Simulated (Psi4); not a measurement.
**Single-point calculation, with input and output: PHF2**

The run: single-point calculation of PHF2 (difluorophosphine), SMILES FPF. Method and program: LCCD/aug-cc-pV(D+d)Z, RHF, DKH2 (Psi4 1.11).

The geometry comes from this level: GFN2-xTB.

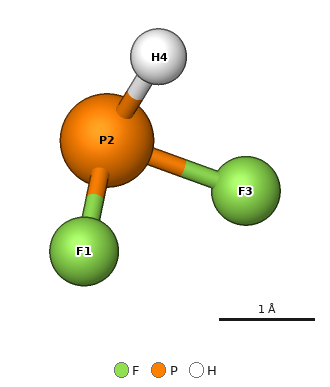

Figure 1. The input geometry (ball-and-stick view, seen at a tilt; atoms are numbered from 1 in the order of the input). Bond lengths as drawn: F–P 1.62 Å and H–P 1.42 Å.

Input (job.py)
```python
import psi4

psi4.set_memory('1600 MB')
psi4.set_num_threads(1)
psi4.set_output_file('f2hp.out', False)

m = psi4.geometry("""
0 1
F      2.26899416     1.14116781    -0.46118766
P     -0.03930630    -0.81828921    -0.86927402
F     -2.22451000     1.25757494    -0.36970602
H     -0.00517785    -1.58045355     1.70016770
units bohr
symmetry c1
""")

options = {'basis': 'aug-cc-pV(D+d)Z', 'scf_type': 'pk', 'freeze_core': True, 'cc_type': 'conv', 'diis_max_vecs': 20, 'relativistic': 'dkh', 'dkh_order': 2}
psi4.set_options(options)

energy_value = psi4.energy("lccd", molecule=m)
print('E =', round(energy_value, 9))
```

Launched with:
```bash
python job.py
```

What the program printed
```
Psi4 1.11 release

Relativistic analytic gradients are not implemented yet, re-routing to finite differences.

   => Loading Basis Set <=

    Name: AUG-CC-PV(D+D)Z
    Role: ORBITAL
    Keyword: BASIS

         ---------------------------------------------------------
                                   SCF
                              RHF Reference
                        1 Threads,   1525 MiB Core
         ---------------------------------------------------------

  ==> Geometry <==

    Molecular point group: c1
    Full point group: C1

    Geometry (in Bohr), charge = 0, multiplicity = 1:

       Center              X                  Y                   Z               Mass
    ------------   -----------------  -----------------  -----------------  -----------------
         F            2.274389458805     0.874886104060     0.124662717405    18.998403162730
         P           -0.033911001195    -1.084570915940    -0.283423642595    30.973761998420
         F           -2.219114701195     0.991293234060     0.216144357405    18.998403162730
         H            0.000217448805    -1.846735255940     2.286018077405     1.007825032230

  Running in c1 symmetry.

  Rotational constants: A =      0.73525  B =      0.30261  C =      0.22550 [cm^-1]
  Rotational constants: A =  22042.27507  B =   9071.98576  C =   6760.21807 [MHz]
  Nuclear repulsion =  116.320293543093484

  Charge       = 0
  Multiplicity = 1
  Electrons    = 34
  Nalpha       = 17
  Nbeta        = 17

  ==> Algorithm <==

  SCF Algorithm Type is PK.
  DIIS enabled.
  MOM disabled.
  Fractional occupation disabled.
  Guess Type is SAD.
  Energy threshold   = 1.00e-08
  Density threshold  = 1.00e-08
  Integral threshold = 1.00e-12

  ==> Primary Basis <==

  Basis Set: AUG-CC-PV(D+D)Z
    Blend: AUG-CC-PV(D+D)Z
    Number of shells: 35
    Number of basis functions: 87
    Number of Cartesian functions: 94
    Spherical Harmonics?: true
    Max angular momentum: 2

   => Loading Basis Set <=

    Name: (AUG-CC-PV(D+D)Z AUX)
    Role: DECON
    Keyword: BASIS_RELATIVISTIC

  ==> Integral Setup <==

  Using in-core PK algorithm.
   Calculation information:
      Number of atoms:                   4
      Number of AO shells:              35
      Number of primitives:            111
      Number of atomic orbitals:        94
      Number of basis functions:        87

      Integral cutoff                 1.00e-12
      Number of threads:                 1

  Performing in-core PK
  Using 14657412 doubles for integral storage.
  We computed 198558 shell quartets total.
  Whereas there are 198765 unique shell quartets.

  ==> DiskJK: Disk-Based J/K Matrices <==

    J tasked:                  Yes
    K tasked:                  Yes
    wK tasked:                  No
    Memory [MiB]:             1144
    Schwarz Cutoff:          1E-12

    Computing 2-order Douglas-Kroll-Hess integrals.
    Adding Douglas-Kroll-Hess corrections to the potential integrals.
  Minimum eigenvalue in the overlap matrix is 4.1815319092E-04.
  Reciprocal condition number of the overlap matrix is 6.7379204631E-05.
    Using symmetric orthogonalization.

  ==> Pre-Iterations <==

  SCF Guess: Superposition of Atomic Densities via on-the-fly atomic UHF (no occupation information).

   -------------------------
    Irrep   Nso     Nmo
   -------------------------
     A         87      87
   -------------------------
    Total      87      87
   -------------------------

  ==> Iterations <==

                        Total Energy        Delta E     RMS |[F,P]|

   @RHF iter SAD:  -540.47861504430534   -5.40479e+02   0.00000e+00
   @RHF iter   1:  -541.07651456815972   -5.97900e-01   4.40285e-03 ADIIS/DIIS
   @RHF iter   2:  -541.11830854986499   -4.17940e-02   2.73579e-03 ADIIS/DIIS
   @RHF iter   3:  -541.13619388997961   -1.78853e-02   3.31094e-04 ADIIS/DIIS
   @RHF iter   4:  -541.13676087606791   -5.66986e-04   6.14372e-05 DIIS
   @RHF iter   5:  -541.13678927443164   -2.83984e-05   1.45184e-05 DIIS
   @RHF iter   6:  -541.13679166671693   -2.39229e-06   3.74502e-06 DIIS
   @RHF iter   7:  -541.13679182947760   -1.62761e-07   1.12534e-06 DIIS
   @RHF iter   8:  -541.13679184801924   -1.85416e-08   3.13002e-07 DIIS
   @RHF iter   9:  -541.13679184926309   -1.24385e-09   5.83087e-08 DIIS
   @RHF iter  10:  -541.13679184930766   -4.45652e-11   1.65030e-08 DIIS
   @RHF iter  11:  -541.13679184930993   -2.27374e-12   5.78729e-09 DIIS
  Energy and wave function converged.

  ==> Post-Iterations <==

    Orbital Energies [Eh]
    ---------------------

    Doubly Occupied:

       1A    -80.331236     2A    -26.357220     3A    -26.357174
       4A     -7.657725     5A     -5.522252     6A     -5.520885
       7A     -5.518212     8A     -1.642273     9A     -1.607660
      10A     -0.897676    11A     -0.735833    12A     -0.731471
      13A     -0.716144    14A     -0.673386    15A     -0.643028
      16A     -0.602602    17A     -0.430053

    Virtual:

      18A      0.040266    19A      0.054946    20A      0.064170
      21A      0.086552    22A      0.151921    23A      0.153625
      24A      0.162378    25A      0.233989    26A      0.246313
      27A      0.268906    28A      0.271072    29A      0.272625
      30A      0.327083    31A      0.346579    32A      0.355586
      33A      0.356737    34A      0.420904    35A      0.435997
      36A      0.450002    37A      0.481478    38A      0.504574
      39A      0.536060    40A      0.572653    41A      0.599388
      42A      0.780479    43A      0.792592    44A      0.833950
      45A      0.865264    46A      0.891856    47A      0.899059
      48A      0.910421    49A      1.053389    50A      1.096315
      51A      1.175698    52A      1.291886    53A      1.385491
      54A      1.415134    55A      1.428084    56A      1.534194
      57A      1.583602    58A      1.584924    59A      1.596444
      60A      1.699173    61A      1.710892    62A      1.721891
      63A      1.816609    64A      1.843029    65A      1.915056
      66A      2.002040    67A      2.086039    68A      2.170830
      69A      2.247093    70A      2.373613    71A      3.133498
      72A      3.181902    73A      4.304433    74A      4.337909
      75A      4.350556    76A      4.372093    77A      4.402331
      78A      4.814435    79A      4.850738    80A      4.880134
      81A      4.906962    82A      4.953827    83A      4.956274
      84A      5.032285    85A      5.085242    86A      5.107810
      87A      5.224496

    Final Occupation by Irrep:
              A
    DOCC [    17 ]
    NA   [    17 ]
    NB   [    17 ]

  @RHF Final Energy:  -541.13679184930993

   => Energetics <=

    Nuclear Repulsion Energy =            116.3202935430934843
    One-Electron Energy =                -983.0245071262420424
    Two-Electron Energy =                 325.5674217338385574
    Total Energy =                       -541.1367918493099296

Computation Completed

Properties will be evaluated at   0.000000,   0.000000,   0.000000 [a0]

Properties computed using the SCF density matrix

 Multipole Moments:

 ------------------------------------------------------------------------------------
     Multipole            Electronic (a.u.)      Nuclear  (a.u.)        Total (a.u.)
 ------------------------------------------------------------------------------------

 L = 1.  Multiply by 2.5417464519 to convert [e a0] to [Debye]
 Dipole X            :         -0.0075423           -0.0109748           -0.0185170
 Dipole Y            :          0.5418152           -1.3196850           -0.7778697
 Dipole Z            :         -1.0159354            1.1019271            0.0859918
 Magnitude           :                                                    0.7828274

 ------------------------------------------------------------------------------------

	total time  =          8 seconds =       0.13 minutes
   => Loading Basis Set <=

    Name: (AUG-CC-PV(D+D)Z AUX)
    Role: DECON
    Keyword: BASIS_RELATIVISTIC

 MINTS: Wrapper to libmints.

   Calculation information:
      Number of threads:                 1
      Number of atoms:                   4
      Number of AO shells:              35
      Number of SO shells:              35
      Number of primitives:            111
      Number of atomic orbitals:        94
      Number of basis functions:        87

      Number of irreps:                  1
      Integral cutoff                 1.00e-12
      Number of functions per irrep: [  87 ]

 OEINTS: Overlap, kinetic, potential, dipole, and quadrupole integrals
         stored in file 35.

      Computing two-electron integrals...done
      Computed 7123318 non-zero two-electron integrals.
        Stored in file 33.

        ==> Transform all two-electron integrals <==

	Presorting SO-basis two-electron integrals.
	Sorting File: SO Ints (nn|nn) nbuckets = 1
	Constructing frozen core operators
	Starting first half-transformation.
	Sorting half-transformed integrals.
	First half integral transformation complete.
	Starting second half-transformation.
	Two-electron integral transformation complete.

	total time  =          5 seconds =       0.08 minutes

        **********************************************************
        *                                                        *
        *                   CCSD Integral Sort                   *
        *                                                        *
        **********************************************************

        CC integral sort will use                    282.68 mb

        Number of (ab|cd) temporary files:                2
        Number of (ab|ci) temporary files:                3
        Starting temporary file number:                 270

        Initial sort........done.

        Sort (IJ|KL)........done.
        Sort (IJ|KA) 1/2....done.
        Sort (IJ|KA) 2/2....done.
        Sort (IA|JB)........done.
        Sort (IJ|AB)........done.
        Sort (IA|BC) 1/3....done.
        Sort (IA|BC) 2/3....done.
        Sort (IA|BC) 3/3....done.
        Sort (AB|CD) 1/2....done.
        Sort (AB|CD) 2/2....done.

	total time  =          3 seconds =       0.05 minutes

        *******************************************************
        *                                                     *
        *                       CEPA(0)                       *
        *        Coupled Electron Pair Approximation          *
        *                  (Linearized CCD)                   *
        *                                                     *
        *                                                     *
        *******************************************************

  ==> Input parameters <==

        Freeze core orbitals?                 yes
        Use frozen natural orbitals?           no
        r_convergence:                  1.000e-07
        e_convergence:                  1.000e-06
        Number of DIIS vectors:                20
        Number of frozen core orbitals:         7
        Number of active occupied orbitals:    10
        Number of active virtual orbitals:     70
        Number of frozen virtual orbitals:      0

  ==> Memory <==

        available memory =                           1525.88 mb
        minimum memory requirements for QCISD =        11.31 mb
        (T) algorithm:                                  8.05 mb (low-memory)
        memory requirements for QCISD(T) =              8.05 mb

  ==> Define tiling <==

        v(ab,cd) diagrams will be evaluated in   1 blocks.
        v(ab,ci) diagrams will be evaluated in   1 blocks over ov2.
        v(ab,ci) diagrams will be evaluated in   1 blocks over ov.

  Allocate cpu memory (    58.42 mb).....done.
  Initialize cpu memory..................done.

  Begin CEPA(0) iterations

   Iter  DIIS          Energy       d(Energy)          |d(T)|     time
      0   0 1   -0.5356254038   -0.5356254038    0.3220818363        0
      1   1 1   -0.5429863899   -0.0073609861    0.0570037629        0
      2   2 1   -0.5570437035   -0.0140573136    0.0221637019        1
      3   3 1   -0.5586601476   -0.0016164440    0.0074204810        0
      4   4 1   -0.5588531250   -0.0001929774    0.0023195418        1
      5   5 1   -0.5588699203   -0.0000167954    0.0007867196        0
      6   6 1   -0.5588716983   -0.0000017779    0.0002644759        1
      7   7 1   -0.5588719561   -0.0000002578    0.0000791240        0
      8   8 1   -0.5588719772   -0.0000000211    0.0000267611        1
      9   9 1   -0.5588719798   -0.0000000025    0.0000086337        1
     10   10 1   -0.5588719800   -0.0000000002    0.0000031971        0
     11   11 1   -0.5588719800   -0.0000000000    0.0000009752        1
     12   12 1   -0.5588719800   -0.0000000000    0.0000003589        0
     13   13 1   -0.5588719800   -0.0000000000    0.0000001223        1
     14   14 1   -0.5588719800   -0.0000000000    0.0000000429        0

  CEPA(0) iterations converged!

  CEPA(0) variational energy:      -0.558871980042
  CEPA(0) transition energy:       -0.558871980493

        OS SCS-MP2 correlation energy:          -0.473834279523
        SS SCS-MP2 correlation energy:          -0.046921168064
        SCS-MP2 correlation energy:             -0.520755447586
      * SCS-MP2 total energy:                 -541.657547296896

        OS MP2 correlation energy:              -0.394861899602
        SS MP2 correlation energy:              -0.140763504191
        MP2 correlation energy:                 -0.535625403794
      * MP2 total energy:                     -541.672417253104

        OS CEPA(0) correlation energy:          -0.433766603256
        SS CEPA(0) correlation energy:          -0.125105377237
        CEPA(0) correlation energy:             -0.558871980042
      * CEPA(0) total energy:                 -541.695663829352

  Total time for CEPA(0) iterations:       3.06 s (user)
                                        1.52 s (system)
                                           7 s (total)

  Time per iteration:                   0.22 s (user)
                                        0.11 s (system)
                                        0.50 s (total)

	total time  =          7 seconds =       0.12 minutes
```

Standard output
```
E = -541.695663829
```

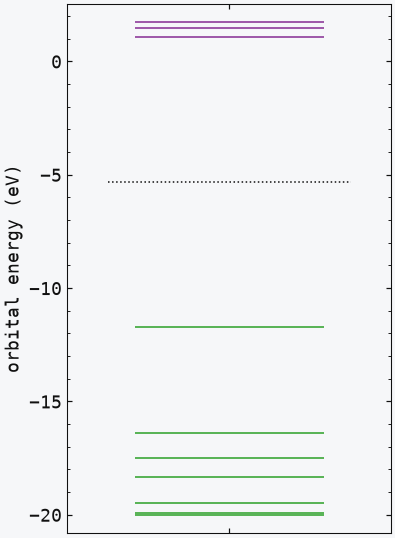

Figure 2. Orbital energies near the frontier (SCF reference); the dotted line parts filled from empty levels, and levels within 0.02 eV of each other stand side by side. Highest filled −11.70 eV, lowest empty 1.10 eV, 12.80 eV apart.

Summary

```tsv
quantity	value
outcome	converged
total energy	−541.695664 hartree
SCF energy	−541.136792 hartree
MP2 energy	−541.672417 hartree
correlation energy	−0.558872 hartree
basis functions	87
HOMO of the SCF reference	−11.70 eV
LUMO of the SCF reference	1.10 eV
hardware	1 thread of Intel Xeon (Sapphire Rapids), 192 GiB of memory available, shared host
wall time	32 s
peak memory	0.6 GiB
```

Settings chosen away from the usual ones: diis_max_vecs set to 20.
